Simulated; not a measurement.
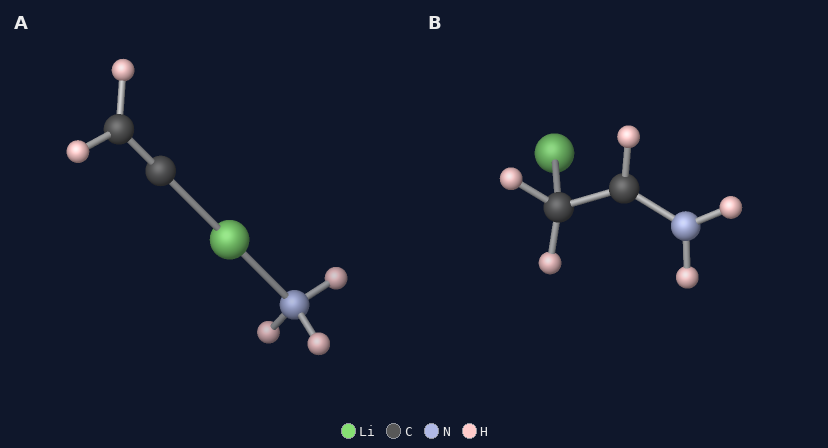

2 stationary structures of one formula. The species has charge +1 and is a spin singlet. Geometries: PBE0-D4/def2-TZVP. Electronic energies: PBE0-D4/def2-TZVPP, without zero-point energy. No frequency run is at hand to confirm each as a minimum. Each is one conformer, not always the lowest.

### Rank them by energy, lowest first.

B is lowest; A lies 2.160 eV above it.

Give E(B) − E(A) in eV at these levels too: RHF-CCSD(T) (frozen core)/def2-TZVPP; B3LYP-D4/def2-TZVPP; PBE-D4/def2-TZVPP; PBE0-D4/def2-TZVPP; r2SCAN-D4/def2-TZVPP; ωB97M-V/def2-TZVPP; PBE0-D4/def2-TZVP.

```
                               level  E(B) − E(A) (eV)
RHF-CCSD(T) (frozen core)/def2-TZVPP            −1.746
                 B3LYP-D4/def2-TZVPP            −1.849
                   PBE-D4/def2-TZVPP            −2.149
                  PBE0-D4/def2-TZVPP            −2.160
                r2SCAN-D4/def2-TZVPP            −2.151
                  ωB97M-V/def2-TZVPP            −1.808
                   PBE0-D4/def2-TZVP            −2.171
```

Cost: 14 timed runs behind this (inputs of 9 atoms) took 1.1 to 25 s of wall time each (median 2.1 s), on 2 threads of AMD EPYC 9R14. Among them: PBE-D4/def2-TZVPP (2 runs), 1.1 to 1.4 s each; CCSD(T)/def2-TZVPP (2 runs), 25 s each. Each time covers all that its run computed. The hosts were shared with other jobs. The program was a development build.
